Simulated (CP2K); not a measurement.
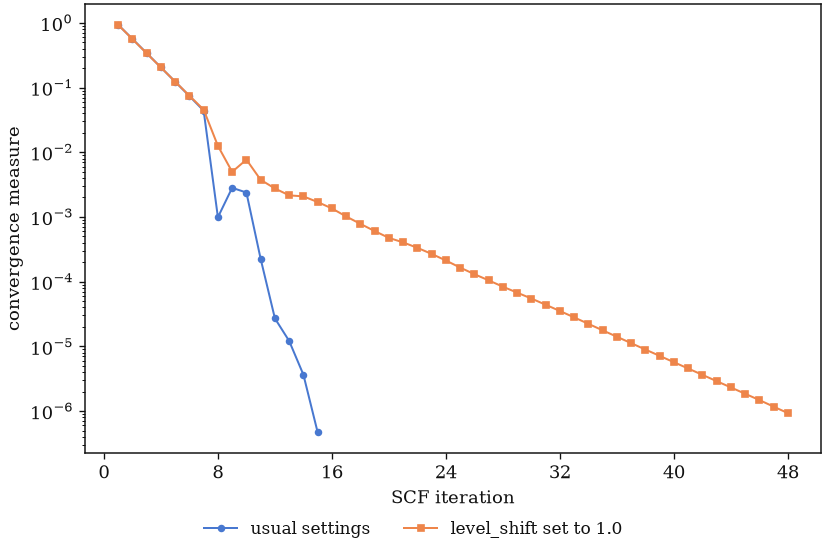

Two SCF runs that differ in one setting.
The run: H2S2Si (SMILES S[Si]S), by RHF PDG in CP2K.

**How did each SCF end?**

“usual settings” converged in 15 iterations. “level_shift set to 1.0” converged in 48 iterations. A level shift pushes the empty orbitals up, which shortens each step: safer, but slower. Both end at the same energy within 1 meV.

Cost: of two timed runs behind this (inputs of 5 atoms), the shorter took 0.42 s of wall time and the longer 0.46 s, on one thread of Arm Neoverse N1. The hosts were shared with other jobs.
